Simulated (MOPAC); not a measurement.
Frequency calculation, with input and output: GaNH2ClF (part 1 of 2)

The run: frequency calculation of GaNH2ClF, SMILES [NH2][Ga]([F])[Cl]. Method and program: PM6-DH+, closed shell, dispersion DH+ (MOPAC 23.2.5).

The geometry was optimised with PM6-DH+.

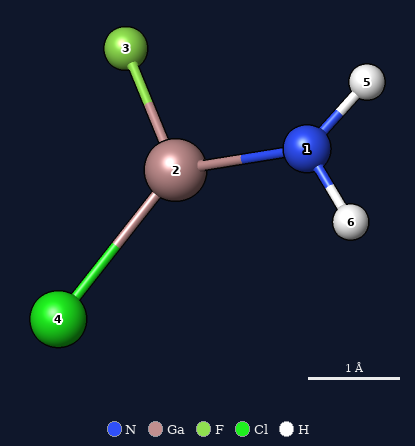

Figure 1. The structure as given in the input (ball-and-stick view, seen at a tilt; atoms are numbered from 1 in the order of the input). Sticks mark near contacts. Bond lengths as drawn: Cl–Ga 2.10 Å, F–Ga 1.74 Å, Ga–N 1.81 Å and H–N 1.02 Å.

### Summary

```json
{"quantity": "outcome", "value": "converged"}
{"quantity": "heat of formation", "value": "−92.43 kcal/mol"}
{"quantity": "basis functions", "value": "23"}
{"quantity": "zero-point energy", "value": "0.025961 hartree"}
{"quantity": "wavenumbers, lowest and highest", "value": "115 and 2794 cm⁻¹"}
{"quantity": "hardware", "value": "1 thread of Arm Neoverse V1, 24 GiB of memory available, shared host"}
{"quantity": "peak memory", "value": "0.072 GiB"}
```

### Notes

MOPAC's energies along a path are heats of formation.

### Input (run.mop)
```
PM6-DH+ SINGLET FORCE THERMO(298,398,100) AUX(PRECISION=6) T=10M THREADS=1
ClFGaH2N, PM6-DH+

N     -0.161421 1     1.064287 1    -0.090581 1
Ga     0.188179 1    -0.712292 1     0.034072 1
F      1.559912 1    -1.224336 1     0.978622 1
Cl    -0.712624 1    -2.217729 1    -1.116128 1
H      0.190184 1     1.690517 1     0.628680 1
H     -1.069983 1     1.375432 1    -0.420038 1
```

Launched with:
```bash
mopac run.mop
```

### The program's output
```
MOPAC v23.2.5
PM6-DH+ CALCULATION RESULTS

 *  PM6-DH+    - CORRECT DISPERSION AND HYDROGEN BOND TERMS USING PM6-DH+
 *  SINGLET    - SPIN STATE DEFINED AS A SINGLET
 *  FORCE      - FORCE CALCULATION SPECIFIED
 *  THREADS=1  - MULTI-THREADING NOT USED
 *  AUX        - OUTPUT AUXILIARY INFORMATION
 *  THERMO     - THERMODYNAMIC QUANTITIES TO BE CALCULATED
PM6-DH+ SINGLET FORCE THERMO(298,398,100) AUX(PRECISION=6) T=10M THREADS=1
 ClFGaH2N, PM6-DH+

   ATOM   CHEMICAL          X               Y               Z
  NUMBER   SYMBOL      (ANGSTROMS)     (ANGSTROMS)     (ANGSTROMS)

     1       N         -0.16142100  *   1.06428700  *  -0.09058100  *
     2      Ga          0.18817900  *  -0.71229200  *   0.03407200  *
     3       F          1.55991200  *  -1.22433600  *   0.97862200  *
     4      Cl         -0.71262400  *  -2.21772900  *  -1.11612800  *
     5       H          0.19018400  *   1.69051700  *   0.62868000  *
     6       H         -1.06998300  *   1.37543200  *  -0.42003800  *

          CARTESIAN COORDINATES

    NO.       ATOM           X           Y           Z

     1         N         -0.1614      1.0643     -0.0906
     2        Ga          0.1882     -0.7123      0.0341
     3         F          1.5599     -1.2243      0.9786
     4        Cl         -0.7126     -2.2177     -1.1161
     5         H          0.1902      1.6905      0.6287
     6         H         -1.0700      1.3754     -0.4200

 "Third-Generation Hydrogen-Bonding Corrections for Semiempirical QM Methods and Force Fields"

           Empirical Formula: H2 N Ga F Cl  =     6 atoms

      MOLECULAR POINT GROUP   :   C1

 SINGLET STATE CALCULATION

      RHF CALCULATION, NO. OF DOUBLY OCCUPIED LEVELS = 12

          *********************************************
          *                                           *
          *                 WARNING                   *
          *                                           *
          *********************************************

          Dispersion parameters missing for Gallium

          *********************************************
          *                                           *
          *              END OF WARNING               *
          *                                           *
          *********************************************

          HEAT OF FORMATION =     -92.427088 KCALS/MOLE

          CARTESIAN COORDINATE DERIVATIVES

   NUMBER  ATOM         X            Y            Z

     1       N     -0.007250    -0.012550    -0.011557
     2      Ga      0.003350    -0.028446    -0.012295
     3       F      0.017538     0.010734     0.004544
     4      Cl     -0.012959     0.019445     0.006657
     5       H     -0.011345     0.011540     0.008064
     6       H      0.010682    -0.000718     0.004585

 DIPOLE           X         Y         Z       TOTAL
 POINT-CHG.    -2.903    -1.155     0.896     3.250
 HYBRID        -0.139     0.122     0.521     0.553
 SUM           -3.042    -1.033     1.417     3.511

          GRADIENT NORM =   0.05302

          MOLECULAR WEIGHT =  140.21

          ROTATIONAL CONSTANTS IN CM(-1)

          A =    0.19870443   B =    0.09669119   C =    0.06522372

           PRINCIPAL MOMENTS OF INERTIA IN UNITS OF 10**(-40)*GRAM-CM**2

          A =      140.8763   B =      289.5068   C =      429.1806

          ORIENTATION OF MOLECULE IN FORCE CALCULATION

    NO.       ATOM         X         Y         Z

     1          N      -2.0216    0.2161    0.0779
     2         Ga      -0.2067    0.2161    0.0779
     3          F       0.6236    1.7479    0.0779
     4         Cl       1.0144   -1.4585   -0.2470
     5          H      -2.5175    1.0339    0.4221
     6          H      -2.5238   -0.6325    0.3201

    FIRST DERIVATIVES WILL BE USED IN THE CALCULATION OF SECOND DERIVATIVES

          ESTIMATED TIME TO COMPLETE CALCULATION =        0.00 SECONDS

    FOR POINT-GROUP C1   THERE ARE   1 UNIQUE SYMMETRY FUNCTIONS.

 STEP:   1 TIME =     0.01 SECS, INTEGRAL =      0.01 TIME LEFT:    599.99
 STEP:   2 TIME =     0.00 SECS, INTEGRAL =      0.01 TIME LEFT:    599.99
 STEP:   3 TIME =     0.01 SECS, INTEGRAL =      0.02 TIME LEFT:    599.98
 STEP:   4 TIME =     0.00 SECS, INTEGRAL =      0.02 TIME LEFT:    599.98
 STEP:   5 TIME =     0.01 SECS, INTEGRAL =      0.02 TIME LEFT:    599.98
 STEP:   6 TIME =     0.00 SECS, INTEGRAL =      0.02 TIME LEFT:    599.98
 STEP:   7 TIME =     0.01 SECS, INTEGRAL =      0.03 TIME LEFT:    599.97
 STEP:   8 TIME =     0.01 SECS, INTEGRAL =      0.04 TIME LEFT:    599.96
 STEP:   9 TIME =     0.00 SECS, INTEGRAL =      0.04 TIME LEFT:    599.96
 STEP:  10 TIME =     0.01 SECS, INTEGRAL =      0.05 TIME LEFT:    599.95
 STEP:  11 TIME =     0.00 SECS, INTEGRAL =      0.05 TIME LEFT:    599.95
 STEP:  12 TIME =     0.01 SECS, INTEGRAL =      0.05 TIME LEFT:    599.95
 STEP:  13 TIME =     0.00 SECS, INTEGRAL =      0.05 TIME LEFT:    599.95
 STEP:  14 TIME =     0.01 SECS, INTEGRAL =      0.06 TIME LEFT:    599.94
 STEP:  15 TIME =     0.00 SECS, INTEGRAL =      0.06 TIME LEFT:    599.94
 STEP:  16 TIME =     0.01 SECS, INTEGRAL =      0.07 TIME LEFT:    599.93
 STEP:  17 TIME =     0.00 SECS, INTEGRAL =      0.07 TIME LEFT:    599.93
 STEP:  18 TIME =     0.01 SECS, INTEGRAL =      0.08 TIME LEFT:    599.92

(To convert to Hartree/Bohr^2, multiply by (10^(-21) x N x a0^2)/(4.184 x 627.51) =  0.0642)

           FORCE MATRIX IN MILLIDYNES/ANGSTROM

                  N  1      Ga  2       F  3      Cl  4       H  5       H  6
 ------------------------------------------------------------------------------
     N    1   9.391422
    Ga    2   3.495560   8.986629
     F    3   0.191354   4.773392   4.977211
    Cl    4   0.194153   2.959613   0.123067   3.213469
     H    5   3.956532   0.579363   0.027523   0.068879   4.430400
     H    6   3.972935   0.565365   0.068825   0.028674   0.577052   4.442208

          HEAT OF FORMATION =     -92.427088 KCALS/MOLE

          ZERO POINT ENERGY      16.291 KCAL/MOL

           NORMAL COORDINATE ANALYSIS (Total motion = 1 Angstrom)

   Root No.       1         2         3         4         5         6         7         8

                 1 A       2 A       3 A       4 A       5 A       6 A       7 A       8 A

                 115.3     151.5     160.6     333.5     458.7     505.8     741.9     804.0

           1   -0.0682   -0.0007   -0.0230   -0.0031    0.1181   -0.0673   -0.1126    0.1870
           2    0.1376   -0.0507   -0.1687   -0.0290   -0.0091    0.0039   -0.0151    0.0000
           3    0.0072   -0.1879    0.0178   -0.0043    0.0489   -0.0697    0.0328   -0.0432
           4   -0.0643    0.0078   -0.0236    0.0018    0.0308    0.0267   -0.0084   -0.0542
           5   -0.0419    0.0049    0.0416   -0.0008   -0.0519   -0.0182   -0.0753   -0.0140
           6    0.0093    0.1218   -0.0158   -0.0030   -0.0118   -0.0029   -0.0028    0.0028
           7    0.1050    0.0235    0.1547    0.0031   -0.0223   -0.0048    0.1477    0.0300
           8   -0.1330   -0.0036   -0.0594    0.0012   -0.0442    0.0007    0.2637    0.0581
           9   -0.0376   -0.1510    0.0129    0.0183   -0.0046    0.0026   -0.0011    0.0005
          10    0.0999   -0.0257   -0.0267   -0.0046   -0.0941   -0.0299   -0.0079    0.0010
          11    0.0880    0.0153    0.0310    0.0049    0.1281    0.0360    0.0111   -0.0030
          12   -0.0039   -0.0721    0.0155   -0.0042    0.0232    0.0096    0.0022   -0.0002
          13    0.0430   -0.0748   -0.1345    0.0102    0.0049    0.1211   -0.1124    0.2883
          14    0.1991   -0.0555   -0.2538    0.1555    0.0394   -0.0694    0.0395   -0.0151
          15    0.0304   -0.2758    0.0532   -0.4166   -0.2737    0.4315   -0.1340    0.2103
          16   -0.1459    0.0081    0.1099    0.0078   -0.0485    0.1085   -0.2469    0.2612
          17    0.1996   -0.0504   -0.2535    0.1038    0.0030   -0.0042    0.0200   -0.0033
          18    0.0674   -0.1529    0.0060    0.4846   -0.3197    0.3472   -0.1874    0.1955

   Root No.       9        10        11        12

                 9 A      10 A      11 A      12 A

                 990.7    1562.7    2776.4    2794.3

           1    0.0002   -0.0513    0.0037   -0.0303
           2    0.0659   -0.0011   -0.0533   -0.0078
           3    0.0046    0.0147   -0.0053    0.0151
           4   -0.0005    0.0002    0.0001   -0.0007
           5   -0.0098    0.0001   -0.0002   -0.0000
           6   -0.0006    0.0010   -0.0000    0.0002
           7    0.0000   -0.0007    0.0001    0.0001
           8    0.0053   -0.0006   -0.0000    0.0001
           9    0.0006   -0.0004   -0.0000   -0.0000
          10    0.0008   -0.0003   -0.0001    0.0001
          11    0.0005    0.0002    0.0000   -0.0001
          12   -0.0002   -0.0002    0.0000   -0.0000
          13   -0.4150    0.3652   -0.2771    0.1979
          14   -0.1693    0.2798    0.4246   -0.3518
          15   -0.0954   -0.1126    0.1756   -0.1183
          16    0.4153    0.3603    0.2181    0.2651
          17   -0.1845   -0.2648    0.3321    0.4632
          18    0.0675   -0.1464   -0.0988   -0.1035

           MASS-WEIGHTED COORDINATE ANALYSIS (NORMAL COORDINATES)

   Root No.       1         2         3         4         5         6         7         8

                 1 A       2 A       3 A       4 A       5 A       6 A       7 A       8 A

                 115.3     151.5     160.6     333.5     458.7     505.8     741.9     804.0
```

Run time: the MOPAC run behind this (6 atoms in its input) took 0.1 s of wall time on one thread of Arm Neoverse V1. The machine was shared with other jobs.
